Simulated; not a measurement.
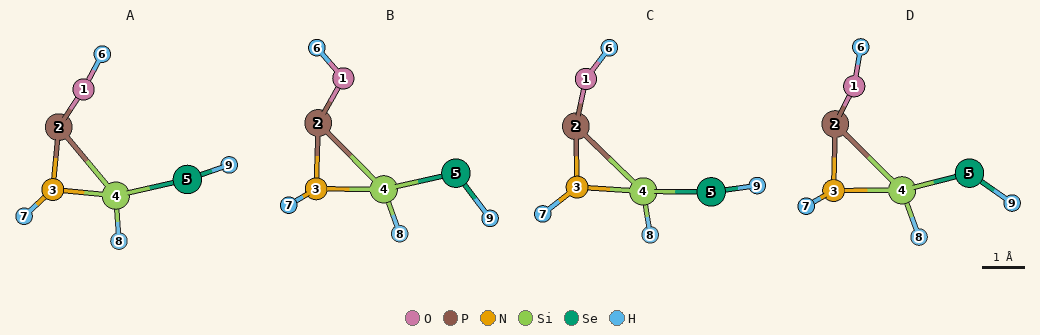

4 geometries from one relaxation of SiPNH4SeO, in shuffled order. Style: ball-and-stick. Shown at a tilt.

The run was meant to prepare an end point of a later path (torsion) calculation, from a guessed geometry; whether the relaxed structure still is that end point isn't judged here.

Method: RKS PBE-D4/def2-mTZVP. Set-up: no spin polarisation; force threshold 0.015 eV/Å; at most 40 steps.

> Order the frames from highest to lowest energy.

A, C, D, B. They are steps 0, 4, 13, 28, at +88.1 kJ/mol, +17.2 kJ/mol, +4.95 kJ/mol relative to the last. Over 23 accepted moves (28 points after the start) the energy falls by 88.1 kJ/mol. Largest force component: 3.3 eV/Å at the start, 0.0067 eV/Å at the end. The line search rejected the trial steps at points 6, 10, 18, 21, 24 of the run, counted from 0. The atom that moves furthest after the best rigid fit is H9 (1.31 Å). By element the largest moves are H 1.31 Å, N 0.39 Å, Se 0.38 Å, O 0.35 Å, Si 0.31 Å, P 0.18 Å. Near-neighbour distances that change, for instance: P2–Si4 2.148 → 2.241 Å, Se5–H9 1.583 → 1.491 Å, N3–H7 1.091 → 1.020 Å, O1–H6 1.034 → 0.977 Å. Among the angles between lasting bonds that change: Si4–N3–H7 106.1° → 145.8°, P2–N3–H7 104.2° → 130.9°, O1–P2–N3 92.5° → 104.9°. Among other motions, torsion angles change about O1–P2 by about 75°, Si4–Se5 by about 65°.

The PBE-D4/def2-mTZVP relaxation behind this (9 atoms in its input) took 91 s (wall time) on 2 threads of Arm Neoverse V2, with a peak memory of 0.19 GiB. Command: `dft run input.yaml --threads 2 --pin off --max-ram 3072MiB --backend cpu --events-out ev --progress --plain --runs-dir out`. The host was shared, so the time is rough. The program was a development build.
